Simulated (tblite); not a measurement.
Run report: C5H4F4O, molecular dynamics (part 1 of 3)

The run: molecular dynamics of C5H4F4O, SMILES F[C@@H]1C[C@]2(F)O[C@]2(F)[C@@H]1F. Method and program: GFN2-xTB Langevin dynamics, gas phase (tblite 0.8.0).

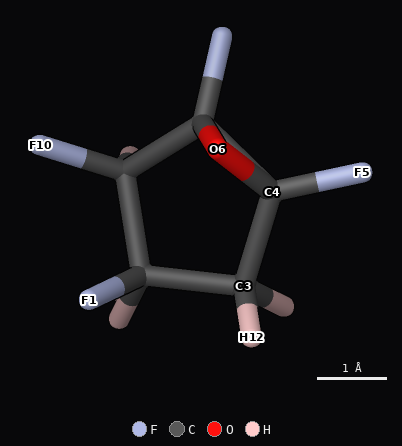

*The input geometry (stick view, seen at a tilt; atoms are numbered from 1 in the order of the input).*

Bond lengths as drawn: C–C 1.47 to 1.56 Å, C–F 1.34 to 1.37 Å, C–H 1.09 to 1.10 Å and C–O 1.39 Å.

Input
```
{"job": {"kind": "md", "xc": "GFN2-xTB", "basis": "xTB", "temperature": 200, "steps": 2000, "every": 50}, "charge": 0, "multiplicity": 1}
F     -1.145041     0.499939     1.740374
C     -1.108424     0.285723     0.392538
C     -0.625585    -1.149599     0.116093
C      0.858910    -0.986594    -0.120982
F      1.507317    -1.983843    -0.743383
O      1.569507    -0.265091     0.824942
C      1.198122     0.426991    -0.317170
F      2.176925     0.846614    -1.134141
C     -0.071765     1.255569    -0.244709
F      0.052065     2.390430     0.494449
H     -2.123167     0.476012     0.027785
H     -0.835523    -1.787016     0.975656
H     -1.090573    -1.569691    -0.774998
H     -0.363445     1.560083    -1.258621
```

The first line tells a small driver script what to run in tblite; the rest is the geometry in Å.

Run on 1 CPU thread, shared host.

Command:
```bash
OMP_NUM_THREADS=1 python <driver script> task.json out
```

Log
```
t/fs     T/K      E/eV
    0.0   154.9   -971.80235
   25.0   151.1   -971.63422
   50.0   147.5   -971.61499
   75.0   112.9   -971.48980
  100.0   186.4   -971.53310
  125.0   129.1   -971.49654
  150.0   190.4   -971.52483
  175.0   171.6   -971.49020
  200.0   180.8   -971.46682
  225.0   164.7   -971.30148
  250.0   263.1   -971.54955
  275.0   184.8   -971.36687
  300.0   242.9   -971.38818
  325.0   250.1   -971.48449
  350.0   211.8   -971.44726
  375.0   250.0   -971.33595
  400.0   147.7   -971.41502
  425.0   285.2   -971.54706
  450.0   355.9   -971.47020
  475.0   263.4   -971.41407
  500.0   339.5   -971.45077
  525.0   287.6   -971.38574
  550.0   180.7   -971.42493
  575.0   188.3   -971.40153
  600.0   233.7   -971.27918
  625.0   311.1   -971.39605
  650.0   289.3   -971.26842
  675.0   250.3   -971.15594
  700.0   311.5   -971.21195
  725.0   375.8   -971.35733
  750.0   254.9   -971.23961
  775.0   301.4   -971.34625
  800.0   278.6   -971.19910
  825.0   220.5   -971.21164
  850.0   287.2   -971.45648
  875.0   253.5   -971.45432
  900.0   218.3   -971.40115
  925.0   261.5   -971.50839
  950.0   240.2   -971.38008
  975.0   232.2   -971.36618
 1000.0   188.8   -971.35694
```

Trajectory as extended XYZ (Å, eV, eV/Å), 41 frames, from step=0 to step=40
```
14
Properties=species:S:1:pos:R:3:forces:R:3 step=0 time_fs=0.0 energy=-971.80235 temperature=154.9
F    -1.1450    0.4999    1.7404   -0.0030  -0.0026   0.0043
C    -1.1084    0.2857    0.3925   -0.0001   0.0048  -0.0034
C    -0.6256   -1.1496    0.1161    0.0057   0.0079  -0.0013
C     0.8589   -0.9866   -0.1210   -0.0015   0.0033  -0.0086
F     1.5073   -1.9838   -0.7434    0.0029  -0.0037   0.0011
O     1.5695   -0.2651    0.8249   -0.0053   0.0026   0.0002
C     1.1981    0.4270   -0.3172   -0.0004   0.0044   0.0022
F     2.1769    0.8466   -1.1341    0.0013  -0.0052  -0.0020
C    -0.0718    1.2556   -0.2447    0.0035  -0.0058   0.0022
F     0.0521    2.3904    0.4944    0.0007   0.0016  -0.0025
H    -2.1232    0.4760    0.0278   -0.0029   0.0024  -0.0005
H    -0.8355   -1.7870    0.9757    0.0002  -0.0047   0.0024
H    -1.0906   -1.5697   -0.7750    0.0003  -0.0029  -0.0002
H    -0.3634    1.5601   -1.2586   -0.0016  -0.0022   0.0061
14
Properties=species:S:1:pos:R:3:forces:R:3 step=1 time_fs=25.0 energy=-971.63422 temperature=151.1
F    -1.1392    0.5114    1.7036   -0.2511   0.1096   0.2913
C    -1.1175    0.3046    0.3668   -1.0005  -1.3854  -0.3812
C    -0.6099   -1.1858    0.1210    0.3718   1.3039  -0.7084
C     0.9023   -1.0199   -0.1102   -0.8163   1.0461   0.2135
F     1.5690   -2.0096   -0.7199   -0.0411   0.2559   0.0740
O     1.5715   -0.2442    0.8401   -0.0509  -0.3988   0.2292
C     1.1727    0.4348   -0.2764    0.6732  -0.2521  -1.1732
F     2.1590    0.8703   -1.1211   -0.4148  -0.1423   0.4230
C    -0.1057    1.2568   -0.2550    0.6128  -0.0743  -0.1793
F     0.0089    2.3890    0.4749    0.0346   0.3420   0.3246
H    -2.1724    0.4781   -0.0379    1.1014  -0.2617   0.5816
H    -0.8030   -1.8152    0.9608   -0.2749  -0.2883   0.5988
H    -1.0774   -1.5833   -0.7777    0.0718  -0.1076  -0.0096
H    -0.3680    1.5855   -1.2613   -0.0161  -0.1470  -0.2843
14
Properties=species:S:1:pos:R:3:forces:R:3 step=2 time_fs=50.0 energy=-971.61499 temperature=147.5
F    -1.2180    0.5041    1.6787   -0.0477  -0.2866  -0.6114
C    -1.0969    0.2162    0.3304   -0.3472  -0.3211   0.4254
C    -0.5456   -1.2125    0.1196    0.0136   0.1902  -0.4312
C     0.9355   -0.9771   -0.1654   -1.9098   1.0584   1.0416
F     1.5932   -1.9477   -0.6975    1.3155  -1.4364  -0.9995
O     1.5159   -0.2524    0.8587    0.9012   0.4974  -0.1233
C     1.2096    0.4563   -0.2997    0.1240  -0.1423  -0.2339
F     2.1878    0.9391   -1.1003   -0.0620  -0.1650   0.4545
C    -0.0894    1.2218   -0.2681    0.0050   0.3791   0.3591
F    -0.0460    2.3411    0.5196    0.0906  -0.0883  -0.0994
H    -2.1018    0.2827   -0.1060    0.0558   0.3034   0.1701
H    -0.6000   -1.7940    1.0440   -0.3503  -0.0358  -0.2066
H    -1.0679   -1.6899   -0.7347    0.4113   0.0630   0.5949
H    -0.3297    1.5735   -1.2671   -0.2000  -0.0159  -0.3404
14
Properties=species:S:1:pos:R:3:forces:R:3 step=3 time_fs=75.0 energy=-971.48980 temperature=112.9
F    -1.2051    0.4879    1.6517   -0.3495  -0.2610   0.0107
C    -1.1444    0.2059    0.3110   -0.4785   0.9007   0.1370
C    -0.6564   -1.1842    0.0920    2.3355  -1.4199  -0.7899
C     0.9329   -0.9983   -0.1032   -1.3735   0.3551  -0.3267
F     1.6788   -1.9196   -0.7534   -0.5338   0.0875   0.3965
O     1.5557   -0.2190    0.8470   -0.2141  -0.2229   0.1044
C     1.1843    0.4452   -0.3260   -0.2304  -0.5509   0.9704
F     2.2153    0.9254   -1.0116    0.0714   0.1994  -0.5682
C    -0.1235    1.2165   -0.2594    0.2244   0.3403  -0.6059
F    -0.0445    2.3239    0.5367   -0.0634  -0.1435  -0.2023
H    -2.1664    0.2751   -0.1051    0.2271   0.5158   0.2631
H    -0.8667   -1.7626    1.0099    0.0888  -0.1110  -0.6880
H    -1.0548   -1.6313   -0.8640    0.3342   0.2423   1.1729
H    -0.3774    1.5538   -1.2772   -0.0382   0.0680   0.1259
14
Properties=species:S:1:pos:R:3:forces:R:3 step=4 time_fs=100.0 energy=-971.53310 temperature=186.4
F    -1.2673    0.3877    1.6327    0.0373  -0.0905  -0.0543
C    -1.1317    0.2238    0.2968    0.2653   0.0033  -1.3885
C    -0.5698   -1.1925   -0.0520    0.8881   1.3757   0.4882
C     0.9268   -0.9261   -0.1546   -0.7257  -1.3159   0.0023
F     1.6613   -1.9121   -0.7014    0.0741   0.0343  -0.2484
O     1.4919   -0.2824    0.9039    0.1906   1.2370  -0.2562
C     1.2269    0.4806   -0.2650   -0.9025   0.2982   0.4163
F     2.2571    0.9045   -0.9721    0.6186   0.4898  -0.2497
C    -0.1023    1.3016   -0.2714    0.1065  -1.2882  -0.4759
F    -0.0714    2.3501    0.5435    0.1174   0.8774   0.6286
H    -2.1087    0.3771   -0.1754   -0.1252   0.0407   0.2323
H    -0.7287   -1.8156    0.8049   -0.4102  -0.6850   0.1691
H    -0.8676   -1.5831   -1.0058   -0.5908  -0.2174  -0.1486
H    -0.3871    1.7125   -1.2949    0.4566  -0.7593   0.8848
14
Properties=species:S:1:pos:R:3:forces:R:3 step=5 time_fs=125.0 energy=-971.49654 temperature=129.1
F    -1.2865    0.2651    1.5640   -0.4264   0.3934   0.9848
C    -1.1481    0.2758    0.2373    1.4551  -1.3068  -0.8225
C    -0.6154   -1.1543   -0.1369    0.7685   0.7979   1.3097
C     0.8946   -0.9365   -0.1411    0.4255  -0.2362   0.7836
F     1.6414   -1.9432   -0.6634   -0.2409   0.5015   0.1113
O     1.5116   -0.2167    0.9153   -0.0755  -0.9830  -0.0516
C     1.2800    0.4782   -0.2318   -1.4196   0.6259  -0.2139
F     2.2968    0.9120   -0.9784    0.1322   0.1680   0.0331
C    -0.0363    1.3030   -0.1912   -0.8803  -0.6486  -1.2987
F    -0.0951    2.3876    0.5976    0.4481   0.2551   0.2885
H    -2.0924    0.4466   -0.2480   -0.5786   0.4015   0.0283
H    -0.9898   -1.8603    0.6391    0.4189   0.3056  -0.6518
H    -0.8143   -1.4661   -1.1300   -0.6973  -0.3315  -0.7916
H    -0.3590    1.6203   -1.2139    0.6703   0.0572   0.2907
14
Properties=species:S:1:pos:R:3:forces:R:3 step=6 time_fs=150.0 energy=-971.52483 temperature=190.4
F    -1.3161    0.2414    1.5270   -0.2610   0.3794   0.2717
C    -1.1201    0.2655    0.1873   -0.3620  -0.4813  -0.4227
C    -0.5603   -1.1227   -0.1949   -1.5410   0.0987  -0.9906
C     0.8965   -0.9290   -0.1460    0.9542  -0.5144   0.5274
F     1.6513   -1.9151   -0.6541    0.1399  -0.0702  -0.5313
O     1.5073   -0.2847    0.9089   -0.1889   0.5181   0.6644
C     1.2387    0.4950   -0.1913   -0.4587   0.1943  -0.7268
F     2.2487    0.9421   -0.9420    0.4219   0.2334  -0.0095
C    -0.0632    1.3300   -0.2101    0.4591  -1.2120   1.0236
F    -0.0356    2.3523    0.6729   -0.0562   0.2792  -0.0429
H    -2.0872    0.4327   -0.3294    0.1939   0.1420   0.5164
H    -1.0681   -1.8649    0.4559    0.6883   0.1694  -0.4832
H    -0.7548   -1.2920   -1.2894   -0.2157  -0.2686   0.9320
H    -0.3138    1.6816   -1.1893    0.2263   0.5321  -0.7284
14
Properties=species:S:1:pos:R:3:forces:R:3 step=7 time_fs=175.0 energy=-971.49020 temperature=171.6
F    -1.3370    0.2750    1.5398   -0.0215  -0.3000  -1.1849
C    -1.1699    0.2356    0.1543    1.2277   0.9644   0.1030
C    -0.6112   -1.1460   -0.3052   -0.3618   1.1211   0.0084
C     0.8927   -0.9588   -0.1793    0.8854   0.0228  -0.2212
F     1.7326   -1.9031   -0.7153   -0.7904   0.5724   0.2774
O     1.4242   -0.2992    0.9482   -0.0488  -0.2283  -1.1375
C     1.2664    0.4687   -0.2059   -0.9812   0.3226   0.1891
F     2.2620    1.0399   -0.9116    0.1717  -0.5426   0.5335
C    -0.0231    1.2972   -0.1917   -0.4426  -0.0606   0.8393
F    -0.0182    2.2966    0.7684    0.0789  -0.5850  -0.4658
H    -2.1113    0.5582   -0.3021    0.0024  -0.2751   0.1651
H    -0.9976   -1.8094    0.4380   -0.1488  -0.9918   0.1454
H    -0.9536   -1.3808   -1.3474    0.5494   0.0680   1.0014
H    -0.1613    1.8151   -1.1389   -0.1203  -0.0880  -0.2533
14
Properties=species:S:1:pos:R:3:forces:R:3 step=8 time_fs=200.0 energy=-971.46682 temperature=180.8
F    -1.3559    0.2216    1.4927   -0.3478   0.3094   1.2521
C    -1.1381    0.2786    0.1852   -0.2480  -0.2625  -1.3554
C    -0.5842   -1.0698   -0.2745   -0.3758  -0.4777   1.3539
C     0.9106   -0.8956   -0.2464   -0.4458  -0.7213  -0.4005
F     1.6430   -1.8752   -0.7613    0.3026  -0.3707  -0.7370
O     1.4729   -0.3092    0.8471   -0.5319   0.7463   0.0927
C     1.2066    0.5166   -0.2943    1.5575  -0.2303   1.3620
F     2.3393    1.0128   -0.8096   -0.3169   0.3298  -0.3902
C    -0.0589    1.3107   -0.1476    0.4145   0.5655  -0.5504
F    -0.0180    2.1967    0.8671    0.2178   0.6931   0.1377
H    -2.0798    0.5566   -0.3272    0.0888  -0.1958   0.3464
H    -0.8573   -1.8435    0.4591   -0.1478   0.0820  -0.2594
H    -1.0218   -1.2699   -1.2155    0.1272  -0.6173  -1.1207
H    -0.2053    1.8384   -1.1062   -0.2944   0.1495   0.2687
14
Properties=species:S:1:pos:R:3:forces:R:3 step=9 time_fs=225.0 energy=-971.30148 temperature=164.7
F    -1.3578    0.2261    1.4931   -0.5428   0.2285   0.4765
C    -1.1403    0.2725    0.1626    0.0943  -0.4255  -0.2984
C    -0.6247   -1.1307   -0.2631    0.1743   0.3642   0.2405
C     0.9186   -0.9270   -0.2592   -1.0813   0.0452  -0.5811
F     1.5656   -1.9418   -0.9313   -0.0048   1.3309   0.7135
O     1.4452   -0.3125    0.8549    0.2343  -0.0134  -0.7823
C     1.2198    0.5623   -0.2384    1.5759  -1.8524   0.0339
F     2.3810    1.0952   -0.8218   -1.8206  -0.6499   0.7212
C    -0.0525    1.3600   -0.0798    0.5776   0.3933  -1.8006
F     0.0604    2.1856    0.9829   -0.2991   0.3028  -0.0674
H    -2.0697    0.4936   -0.3835   -0.0271   0.1901   0.4680
H    -1.0192   -1.9375    0.4205    0.6955   0.9146  -0.4448
H    -1.0436   -1.3260   -1.2525    0.5718  -0.2162  -0.0949
H    -0.1849    1.9765   -1.0518   -0.1479  -0.6121   1.4157
14
Properties=species:S:1:pos:R:3:forces:R:3 step=10 time_fs=250.0 energy=-971.54955 temperature=263.1
F    -1.4380    0.1849    1.5272    0.4503   0.4198  -0.9486
C    -1.1161    0.3441    0.1696    0.3355  -2.0176   0.8044
C    -0.6230   -1.0749   -0.3246   -0.7236  -0.2812   0.1622
C     0.8735   -0.9202   -0.3274   -0.2507   0.1102   0.7649
F     1.5717   -1.8162   -0.9893    0.5772  -0.6304  -0.7222
O     1.5071   -0.4043    0.8142   -0.2781  -0.6400   0.3073
C     1.2485    0.4765   -0.1984    0.7268   0.7629   0.0187
F     2.3047    1.0641   -0.7849    0.2335  -0.1163  -0.2435
C     0.0509    1.3547   -0.0305   -1.3052  -0.3947  -0.3865
F     0.0785    2.1829    1.0275    0.2899   0.4984   0.1833
H    -2.0451    0.5736   -0.2939   -0.7287   0.6191  -0.4720
H    -1.0258   -1.8893    0.3433    0.5695   0.8729  -0.3346
H    -0.9437   -1.3734   -1.3523    0.1568   0.6028   0.6156
H    -0.0898    1.9231   -0.9648   -0.0530   0.1942   0.2512
14
Properties=species:S:1:pos:R:3:forces:R:3 step=11 time_fs=275.0 energy=-971.36687 temperature=184.8
F    -1.4659    0.2193    1.4709   -0.1914  -0.4455   0.2813
C    -1.1723    0.3315    0.1466    1.1613  -1.3824   0.4409
C    -0.5861   -1.0410   -0.3894   -1.1026  -0.2303   0.0593
C     0.8763   -0.9352   -0.3409    1.0852   0.4579   0.2604
F     1.6601   -1.7369   -1.0802   -0.2599  -0.2579  -0.3117
O     1.4767   -0.5190    0.8334    0.4304   0.0321   0.6193
C     1.2780    0.4498   -0.1078   -1.2113   1.0596  -0.2935
F     2.2654    1.0374   -0.7854    0.6539   0.0146   0.1862
C     0.0167    1.3334    0.0495   -0.0163  -0.3468   0.5882
F     0.0976    2.2185    1.1198   -0.2250  -0.8167  -0.9289
H    -2.1272    0.5403   -0.3204    0.0407   0.5553  -0.3932
H    -0.9552   -1.8629    0.1908   -0.2731  -0.3868   0.9091
H    -0.8186   -1.3686   -1.3941   -0.4619   0.6834  -0.5743
H    -0.1791    1.8646   -0.8500    0.3699   1.0636  -0.8431
14
Properties=species:S:1:pos:R:3:forces:R:3 step=12 time_fs=300.0 energy=-971.38818 temperature=242.9
F    -1.5090    0.1650    1.4394    0.4465  -0.1079   0.8149
C    -1.0906    0.2942    0.1487   -1.6925   0.0406   0.5619
C    -0.6453   -1.0346   -0.3934    1.6307  -0.3255  -0.4176
C     0.8729   -0.9213   -0.3114    0.8684   0.3973  -0.2690
F     1.6351   -1.7266   -1.1328   -0.6485   0.5325   0.7813
O     1.4710   -0.4723    0.8695   -0.2527  -0.3063  -0.2395
C     1.2841    0.5056   -0.0756   -0.8089  -0.7184  -1.0939
F     2.3394    1.0427   -0.6962    0.3512   0.0443   0.0715
C     0.0225    1.3671    0.0075    0.1377  -1.9125   0.7883
F     0.0863    2.1591    1.0820   -0.2666   0.8108   0.4628
H    -2.0408    0.5681   -0.3088   -0.0478   0.4982  -0.6388
H    -1.0686   -1.9197    0.0330   -0.1235  -0.2883   1.1243
H    -0.9031   -1.1697   -1.4213   -0.0502   0.3604  -1.0485
H    -0.2452    1.8952   -0.8725    0.4561   0.9747  -0.8978
```

Time and hardware: the tblite run behind this (14 atoms in its input) took 39 s of wall time on one thread (processor not recorded).
